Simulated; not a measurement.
**Run report: Li₂Si₂₂O₄₈, geometry relaxation (part 1 of 3)**

The run: geometry relaxation of Li₂Si₂₂O₄₈ (defect cell, 72 atoms in the cell). Method and program: DFT, PBEsol, PAW, plane waves.

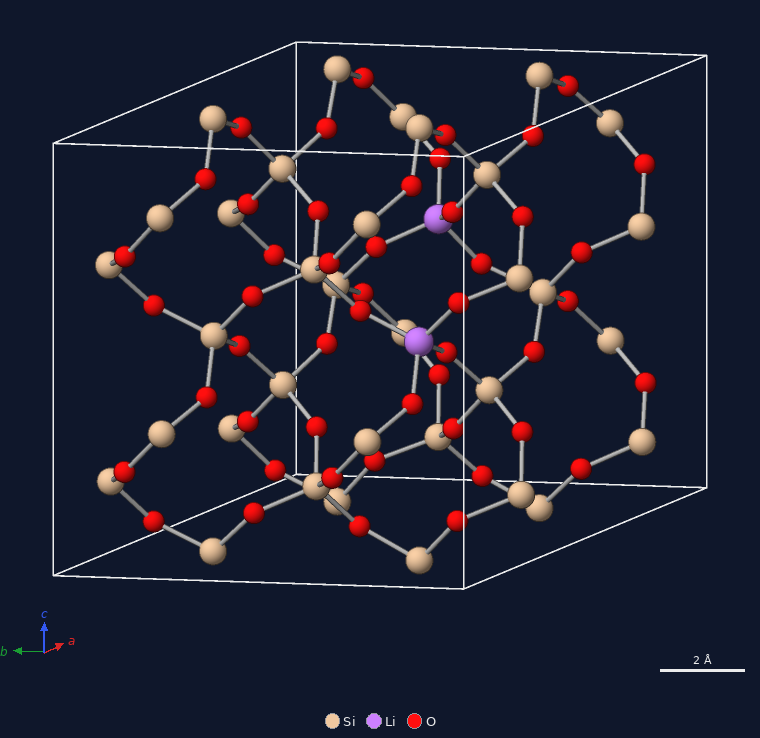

**Figure 1.** The input geometry (ball-and-stick view of the cell of the calculation, seen at an oblique angle). An atom can appear more than once, as a periodic image. Near neighbours in the periodic cell (some may lie outside the picture): Si has 4 O at 1.54 to 1.68 Å; Li has 4 O at 1.60 to 1.65 Å; O has 2 Si at 1.54 to 1.68 Å; O has 1 Li at 1.60 to 1.65 Å and 1 Si at 1.57 to 1.65 Å.

**Input file**
```yaml
crystal:
  lattice:
    - [9.901639, 0.000000, 0.000000]
    - [-4.950819, 8.575071, 0.000000]
    - [0.000000, 0.000000, 10.885880]
  atoms:
    - { symbol: Si, position: [0.234784, 0.998898, 0.162857] }
    - { symbol: Si, position: [0.235130, 0.003362, 0.663203] }
    - { symbol: Si, position: [0.235906, 0.498776, 0.166734] }
    - { symbol: Si, position: [0.237309, 0.504792, 0.667630] }
    - { symbol: Si, position: [0.739082, 0.002787, 0.166814] }
    - { symbol: Si, position: [0.733321, 0.001271, 0.666177] }
    - { symbol: Si, position: [0.733284, 0.496365, 0.164416] }
    - { symbol: Si, position: [0.997044, 0.232632, 0.333514] }
    - { symbol: Si, position: [0.998742, 0.235129, 0.836096] }
    - { symbol: Si, position: [0.000630, 0.735967, 0.335327] }
    - { symbol: Si, position: [0.000636, 0.739992, 0.834660] }
    - { symbol: Si, position: [0.500529, 0.234064, 0.335365] }
    - { symbol: Si, position: [0.499262, 0.238742, 0.833534] }
    - { symbol: Si, position: [0.496774, 0.734432, 0.332985] }
    - { symbol: Si, position: [0.498701, 0.737211, 0.832462] }
    - { symbol: Si, position: [0.261554, 0.262756, 0.996733] }
    - { symbol: Si, position: [0.265966, 0.768099, 0.001191] }
    - { symbol: Si, position: [0.262186, 0.763978, 0.500519] }
    - { symbol: Si, position: [0.764681, 0.268215, 0.999618] }
    - { symbol: Si, position: [0.767260, 0.261229, 0.497699] }
    - { symbol: Si, position: [0.761578, 0.759000, 0.000176] }
    - { symbol: Si, position: [0.767710, 0.765653, 0.499405] }
    - { symbol: Li, position: [0.736827, 0.497733, 0.667607] }
    - { symbol: Li, position: [0.264829, 0.265553, 0.501431] }
    - { symbol: O, position: [0.204408, 0.136470, 0.105197] }
    - { symbol: O, position: [0.207173, 0.134722, 0.609156] }
    - { symbol: O, position: [0.208995, 0.634585, 0.107108] }
    - { symbol: O, position: [0.203830, 0.635055, 0.609628] }
    - { symbol: O, position: [0.708566, 0.133571, 0.107916] }
    - { symbol: O, position: [0.710784, 0.133371, 0.607798] }
    - { symbol: O, position: [0.707565, 0.636062, 0.111420] }
    - { symbol: O, position: [0.703507, 0.629697, 0.606718] }
    - { symbol: O, position: [0.368042, 0.075091, 0.274484] }
    - { symbol: O, position: [0.366494, 0.073089, 0.772918] }
    - { symbol: O, position: [0.363386, 0.573256, 0.271513] }
    - { symbol: O, position: [0.365800, 0.570872, 0.770478] }
    - { symbol: O, position: [0.865815, 0.069652, 0.271441] }
    - { symbol: O, position: [0.867589, 0.073063, 0.776536] }
    - { symbol: O, position: [0.866464, 0.572937, 0.274259] }
    - { symbol: O, position: [0.869091, 0.572343, 0.774329] }
    - { symbol: O, position: [0.427077, 0.294793, 0.438069] }
    - { symbol: O, position: [0.422560, 0.294860, 0.941943] }
    - { symbol: O, position: [0.423840, 0.797115, 0.438268] }
    - { symbol: O, position: [0.427533, 0.795146, 0.942611] }
    - { symbol: O, position: [0.922960, 0.292919, 0.440620] }
    - { symbol: O, position: [0.922424, 0.292148, 0.938539] }
    - { symbol: O, position: [0.928979, 0.795843, 0.441045] }
    - { symbol: O, position: [0.925702, 0.792655, 0.940509] }
    - { symbol: O, position: [0.135174, 0.205028, 0.389691] }
    - { symbol: O, position: [0.132445, 0.205144, 0.894426] }
    - { symbol: O, position: [0.130826, 0.703774, 0.390865] }
    - { symbol: O, position: [0.133279, 0.707982, 0.894808] }
    - { symbol: O, position: [0.634034, 0.204096, 0.393765] }
    - { symbol: O, position: [0.635169, 0.207390, 0.892814] }
    - { symbol: O, position: [0.631031, 0.707115, 0.397662] }
    - { symbol: O, position: [0.634396, 0.709647, 0.894973] }
    - { symbol: O, position: [0.077563, 0.365941, 0.227716] }
    - { symbol: O, position: [0.073478, 0.370696, 0.724885] }
    - { symbol: O, position: [0.068333, 0.866777, 0.228017] }
    - { symbol: O, position: [0.075936, 0.870261, 0.724409] }
    - { symbol: O, position: [0.573066, 0.364376, 0.225848] }
    - { symbol: O, position: [0.574317, 0.367377, 0.726115] }
    - { symbol: O, position: [0.572372, 0.864785, 0.226599] }
    - { symbol: O, position: [0.571939, 0.863920, 0.729405] }
    - { symbol: O, position: [0.298462, 0.430192, 0.061941] }
    - { symbol: O, position: [0.295709, 0.426624, 0.560834] }
    - { symbol: O, position: [0.291353, 0.927718, 0.059457] }
    - { symbol: O, position: [0.292505, 0.927887, 0.558600] }
    - { symbol: O, position: [0.788317, 0.421423, 0.063823] }
    - { symbol: O, position: [0.790755, 0.424918, 0.554007] }
    - { symbol: O, position: [0.790611, 0.927493, 0.060595] }
    - { symbol: O, position: [0.791570, 0.930406, 0.558149] }
  symmetry: { detect: false }
kpoints:
  mp_grid: { grid: [1, 1, 1], shift: [0.25, 0.25, 0.25] }
hamiltonian:
  xc: pbesol
scf:
  occupations: { method: fermi_dirac, width: 0.01 }
relax:
  f_tol: 0.03
  max_steps: 80
  escape_saddle: false
  adjacent_minimum: "off"
output:
  forces: true
  eigenvalues: true
  populations: true
```

Command:
```bash
dft run in.yaml --threads 4 --pin off --max-ram 58900MiB --runs-dir r --events-out ev --progress --plain --backend cuda --devices 0, --max-vram 37GiB
```

**Output**
```
Pseudopotentials: kind: paw
Functional definition: PBEsol
  exchange = pbesol_x
  correlation = pbesol_c
Crystal: 72 atoms, lattice volume = 924.290 Å³
Basis set: ecut = 420 eV, 18049 PW (Γ), exchange–correlation on 144×144×150 points (8 copies of the dense FFT grid, shifted against one another)
Bands: 263, of which v1, the nominal top of the filled ones, is band 191 counted from 1 (190 counted from 0)
Symmetry: 1 space group operations
k-points: 1
Non-local potential: Si, projectors of the file, l = 0: 2, l = 1: 2, l = 2: 2
Non-local potential: Li, projectors of the file, l = 0: 3, l = 1: 2, l = 2: 1
Non-local potential: O, projectors of the file, l = 0: 2, l = 1: 2, l = 2: 1
PAW form: soft (Blöchl's): semilocal exchange-correlation on the pseudo side does not see the compensation charge
PAW frozen core: Si, regenerated for the run's functional, and the local potential with it (the file was generated under x = pbe(κ = 0.804, μ = 0.2195149727645171), c = pbe(β = 0.06672455060314922))
PAW frozen core: O, regenerated for the run's functional, and the local potential with it (the file was generated under x = pbe(κ = 0.804, μ = 0.2195149727645171), c = pbe(β = 0.06672455060314922))
PAW one-centre angular grid: Si, 110 points (default); XC on 64 Gauss nodes
PAW one-centre angular grid: Li, 110 points (default); XC on 64 Gauss nodes
PAW one-centre angular grid: O, 110 points (default); XC on 64 Gauss nodes
Initial density: superposition of atomic densities (neutral atoms: chi_scale 0, normalization atom), corrected by the library's trained network
Initial wavefunctions: pseudopotential atomic-orbital guess
Functional: x = pbesol(κ = 0.804, μ = 0.12345679012345678), c = pbesol(β = 0.046)
SCF iter   1: F=—  HF=-41057.031560 eV  |F-HF|=—  |Δ(HF+E_count)|=         —  Δρ=2.16e-2  dr2=5.74e0  ethr=1.77e-3  ⟨swp⟩=7.0  Hψ=1270  notcnv=0  defer=32
preconditioner: auto → LDOS  [metal: Δε(μ)=0.018 eV  Ē_g=16.130 eV  σ=0.010 eV  W_gap=0.43  n_scr=212 (ndim 8)  ℏωp=23.7 eV  f_vac=0.128  D(μ)=83.71/eV (n_scr^D=1034)  β→1.0]
SCF iter   2: F=—  HF=-41056.879919 eV  |F-HF|=—  |Δ(HF+E_count)|=   1.52e-1  Δρ=4.22e-2  dr2=1.41e1  ethr=1.50e-3  ⟨swp⟩=2.0  Hψ=459  notcnv=0  defer=65  recentre
SCF iter   3: F=—  HF=-41056.249054 eV  |F-HF|=—  |Δ(HF+E_count)|=   6.31e-1  Δρ=1.86e-2  dr2=2.91e0  ethr=1.50e-3  ⟨swp⟩=3.0  Hψ=387  notcnv=0  defer=65
SCF iter   4: F=—  HF=-41056.086232 eV  |F-HF|=—  |Δ(HF+E_count)|=   1.63e-1  Δρ=1.96e-2  dr2=3.63e0  ethr=7.61e-4  ⟨swp⟩=2.0  Hψ=304  notcnv=0  defer=65
SCF iter   5: F=—  HF=-41055.995593 eV  |F-HF|=—  |Δ(HF+E_count)|=   9.06e-2  Δρ=1.49e-2  dr2=1.48e0  ethr=7.61e-4  ⟨swp⟩=1.0  Hψ=198  notcnv=0  defer=65
SCF iter   6: F=—  HF=-41055.917392 eV  |F-HF|=—  |Δ(HF+E_count)|=   7.82e-2  Δρ=1.00e-2  dr2=9.32e-1  ethr=3.88e-4  ⟨swp⟩=1.0  Hψ=198  notcnv=0  defer=65
SCF iter   7: F=—  HF=-41055.869286 eV  |F-HF|=—  |Δ(HF+E_count)|=   4.81e-2  Δρ=6.00e-3  dr2=3.76e-1  ethr=2.44e-4  ⟨swp⟩=1.0  Hψ=303  notcnv=0  defer=65
SCF iter   8: F=—  HF=-41055.872612 eV  |F-HF|=—  |Δ(HF+E_count)|=   3.33e-3  Δρ=1.02e-2  dr2=1.06e0  ethr=9.83e-5  ⟨swp⟩=2.0  Hψ=202  notcnv=0  defer=65  recentre
SCF iter   9: F=—  HF=-41055.852058 eV  |F-HF|=—  |Δ(HF+E_count)|=   2.06e-2  Δρ=6.13e-3  dr2=4.22e-1  ethr=9.83e-5  ⟨swp⟩=1.0  Hψ=198  notcnv=0  defer=65
SCF iter  10: F=—  HF=-41055.842439 eV  |F-HF|=—  |Δ(HF+E_count)|=   9.62e-3  Δρ=4.58e-3  dr2=2.68e-1  ethr=9.83e-5  ⟨swp⟩=1.0  Hψ=198  notcnv=0  defer=65
SCF iter  11: F=—  HF=-41055.838166 eV  |F-HF|=—  |Δ(HF+E_count)|=   4.27e-3  Δρ=3.48e-3  dr2=1.34e-1  ethr=7.02e-5  ⟨swp⟩=1.0  Hψ=198  notcnv=0  defer=65
SCF iter  12: F=—  HF=-41055.836276 eV  |F-HF|=—  |Δ(HF+E_count)|=   1.89e-3  Δρ=2.93e-3  dr2=8.30e-2  ethr=3.52e-5  ⟨swp⟩=1.0  Hψ=198  notcnv=0  defer=65
SCF iter  13: F=—  HF=-41055.836723 eV  |F-HF|=—  |Δ(HF+E_count)|=   4.47e-4  Δρ=2.81e-3  dr2=8.66e-2  ethr=2.17e-5  ⟨swp⟩=2.0  Hψ=202  notcnv=0  defer=65
SCF iter  14: F=—  HF=-41055.834594 eV  |F-HF|=—  |Δ(HF+E_count)|=   2.13e-3  Δρ=1.95e-3  dr2=4.44e-2  ethr=2.17e-5  ⟨swp⟩=2.0  Hψ=202  notcnv=0  defer=65
SCF iter  15: F=—  HF=-41055.832942 eV  |F-HF|=—  |Δ(HF+E_count)|=   1.65e-3  Δρ=1.59e-3  dr2=2.73e-2  ethr=1.16e-5  ⟨swp⟩=1.0  Hψ=198  notcnv=0  defer=65
SCF iter  16: F=—  HF=-41055.833561 eV  |F-HF|=—  |Δ(HF+E_count)|=   6.19e-4  Δρ=1.74e-3  dr2=3.19e-2  ethr=7.14e-6  ⟨swp⟩=2.0  Hψ=200  notcnv=0  defer=65
SCF iter  17: F=—  HF=-41055.833286 eV  |F-HF|=—  |Δ(HF+E_count)|=   2.75e-4  Δρ=1.08e-3  dr2=1.30e-2  ethr=7.14e-6  ⟨swp⟩=1.0  Hψ=303  notcnv=0  defer=65
SCF iter  18: F=—  HF=-41055.835413 eV  |F-HF|=—  |Δ(HF+E_count)|=   2.13e-3  Δρ=1.15e-3  dr2=1.45e-2  ethr=3.40e-6  ⟨swp⟩=2.0  Hψ=202  notcnv=0  defer=65
SCF iter  19: F=—  HF=-41055.835227 eV  |F-HF|=—  |Δ(HF+E_count)|=   1.86e-4  Δρ=9.28e-4  dr2=1.06e-2  ethr=3.40e-6  ⟨swp⟩=1.0  Hψ=198  notcnv=0  defer=65
SCF iter  20: F=—  HF=-41055.835002 eV  |F-HF|=—  |Δ(HF+E_count)|=   2.25e-4  Δρ=6.16e-4  dr2=4.30e-3  ethr=2.77e-6  ⟨swp⟩=1.0  Hψ=198  notcnv=0  defer=65
relax step   1: F+E_penalty+E_count = -41055.83490886 eV  Δ(F+E_penalty+E_count) = +0.000e0 eV  max|allowed force component| = 3.112e0 eV/Å  Δτ_max = 0.0000 Å  (32 SCF iters, dr2 threshold 2.25e-5 eV, accepted)
Initial density: handed on by an earlier stage of this run
Initial wavefunctions: those handed on with the density
preconditioner: auto → LDOS  [metal: Δε(μ)=0.012 eV  Ē_g=16.288 eV  σ=0.010 eV  W_gap=0.28  n_scr=212 (ndim 8)  ℏωp=23.7 eV  f_vac=0.117  D(μ)=93.97/eV (n_scr^D=1214)  β→1.0]
relax step   2: F+E_penalty+E_count = -41057.22096322 eV  Δ(F+E_penalty+E_count) = -1.386e0 eV  max|allowed force component| = 1.788e0 eV/Å  Δτ_max = 0.0732 Å  (18 SCF iters, dr2 threshold 1.00e-4 eV, accepted)
preconditioner: auto → LDOS  [insulator: Δε(μ)=0.023 eV  Ē_g=16.306 eV  σ=0.010 eV  W_gap=0.51  n_scr=212 (ndim 8)  ℏωp=23.7 eV  f_vac=0.114  D(μ)=74.57/eV (n_scr^D=852)  ε∞_Penn≈3.1  β→1.0]
relax step   3: F+E_penalty+E_count = -41058.38355550 eV  Δ(F+E_penalty+E_count) = -1.163e0 eV  max|allowed force component| = 3.627e-1 eV/Å  Δτ_max = 0.1526 Å  (20 SCF iters, dr2 threshold 1.00e-4 eV, accepted)
preconditioner: auto → LDOS  [insulator: Δε(μ)=0.048 eV  Ē_g=16.226 eV  σ=0.010 eV  W_gap=0.83  n_scr=212 (ndim 8)  ℏωp=23.7 eV  f_vac=0.109  D(μ)=32.48/eV (n_scr^D=236)  ε∞_Penn≈3.1  β→1.0]
relax step   4: F+E_penalty+E_count = -41058.63821782 eV  Δ(F+E_penalty+E_count) = -2.547e-1 eV  max|allowed force component| = 2.129e-1 eV/Å  Δτ_max = 0.2000 Å  (18 SCF iters, dr2 threshold 8.22e-6 eV, accepted)
preconditioner: auto → LDOS  [insulator: Δε(μ)=0.036 eV  Ē_g=16.250 eV  σ=0.010 eV  W_gap=0.72  n_scr=212 (ndim 8)  ℏωp=23.7 eV  f_vac=0.108  D(μ)=49.68/eV (n_scr^D=454)  ε∞_Penn≈3.1  β→1.0]
relax step   5: F+E_penalty+E_count = -41058.76543199 eV  Δ(F+E_penalty+E_count) = -1.272e-1 eV  max|allowed force component| = 3.151e-1 eV/Å  Δτ_max = 0.1998 Å  (19 SCF iters, dr2 threshold 2.83e-6 eV, accepted)
preconditioner: auto → LDOS  [insulator: Δε(μ)=0.045 eV  Ē_g=16.225 eV  σ=0.010 eV  W_gap=0.80  n_scr=212 (ndim 8)  ℏωp=23.7 eV  f_vac=0.109  D(μ)=35.77/eV (n_scr^D=302)  ε∞_Penn≈3.1  β→1.0]
relax step   6: F+E_penalty+E_count = -41058.89637935 eV  Δ(F+E_penalty+E_count) = -1.309e-1 eV  max|allowed force component| = 3.835e-1 eV/Å  Δτ_max = 0.1944 Å  (16 SCF iters, dr2 threshold 3.42e-5 eV, accepted)
preconditioner: auto → LDOS  [insulator: Δε(μ)=0.030 eV  Ē_g=16.231 eV  σ=0.010 eV  W_gap=0.64  n_scr=212 (ndim 8)  ℏωp=23.7 eV  f_vac=0.111  D(μ)=65.04/eV (n_scr^D=732)  ε∞_Penn≈3.1  β→1.0]
relax step   7: F+E_penalty+E_count = -41059.12118794 eV  Δ(F+E_penalty+E_count) = -2.248e-1 eV  max|allowed force component| = 8.563e-1 eV/Å  Δτ_max = 0.1940 Å  (16 SCF iters, dr2 threshold 1.00e-4 eV, accepted)
preconditioner: auto → LDOS  [insulator: Δε(μ)=0.035 eV  Ē_g=16.236 eV  σ=0.010 eV  W_gap=0.70  n_scr=212 (ndim 8)  ℏωp=23.7 eV  f_vac=0.113  D(μ)=53.91/eV (n_scr^D=562)  ε∞_Penn≈3.1  β→1.0]
relax step   8: F+E_penalty+E_count = -41059.50637051 eV  Δ(F+E_penalty+E_count) = -3.852e-1 eV  max|allowed force component| = 1.560e0 eV/Å  Δτ_max = 0.1936 Å  (17 SCF iters, dr2 threshold 1.00e-4 eV, accepted)
preconditioner: auto → LDOS  [insulator: Δε(μ)=0.027 eV  Ē_g=16.259 eV  σ=0.010 eV  W_gap=0.59  n_scr=212 (ndim 8)  ℏωp=23.7 eV  f_vac=0.114  D(μ)=65.71/eV (n_scr^D=732)  ε∞_Penn≈3.1  β→1.0]
relax step   9: F+E_penalty+E_count = -41059.93154177 eV  Δ(F+E_penalty+E_count) = -4.252e-1 eV  max|allowed force component| = 2.206e0 eV/Å  Δτ_max = 0.1398 Å  (18 SCF iters, dr2 threshold 1.00e-4 eV, accepted)
preconditioner: auto → LDOS  [metal: Δε(μ)=0.021 eV  Ē_g=16.250 eV  σ=0.010 eV  W_gap=0.48  n_scr=212 (ndim 8)  ℏωp=23.7 eV  f_vac=0.115  D(μ)=76.95/eV (n_scr^D=900)  β→1.0]
relax step  10: F+E_penalty+E_count = -41060.32484960 eV  Δ(F+E_penalty+E_count) = -3.933e-1 eV  max|allowed force component| = 2.056e0 eV/Å  Δτ_max = 0.0870 Å  (15 SCF iters, dr2 threshold 1.00e-4 eV, accepted)
preconditioner: auto → LDOS  [insulator: Δε(μ)=0.047 eV  Ē_g=16.322 eV  σ=0.010 eV  W_gap=0.83  n_scr=212 (ndim 8)  ℏωp=23.7 eV  f_vac=0.117  D(μ)=31.80/eV (n_scr^D=236)  ε∞_Penn≈3.1  β→1.0]
relax step  11: F+E_penalty+E_count = -41060.20530306 eV  Δ(F+E_penalty+E_count) = +1.195e-1 eV  max|allowed force component| = 5.153e0 eV/Å  Δτ_max = 0.1948 Å  (18 SCF iters, dr2 threshold 1.00e-4 eV, rejected (line search))
preconditioner: auto → LDOS  [insulator: Δε(μ)=0.022 eV  Ē_g=16.253 eV  σ=0.010 eV  W_gap=0.50  n_scr=212 (ndim 8)  ℏωp=23.7 eV  f_vac=0.116  D(μ)=79.70/eV (n_scr^D=972)  ε∞_Penn≈3.1  β→1.0]
relax step  12: F+E_penalty+E_count = -41060.64995989 eV  Δ(F+E_penalty+E_count) = -3.251e-1 eV  max|allowed force component| = 6.232e-1 eV/Å  Δτ_max = 0.0947 Å  (32 SCF iters, accepted)
preconditioner: auto → LDOS  [metal: Δε(μ)=0.021 eV  Ē_g=16.276 eV  σ=0.010 eV  W_gap=0.47  n_scr=212 (ndim 8)  ℏωp=23.7 eV  f_vac=0.116  D(μ)=77.52/eV (n_scr^D=900)  β→1.0]
```

Timing: the PBEsol relaxation behind this (72 atoms in its input) took 61 s of wall time on one NVIDIA H100 GPU, with 4 threads of AMD EPYC 7R13. The host was shared with other jobs. The program was a development build.
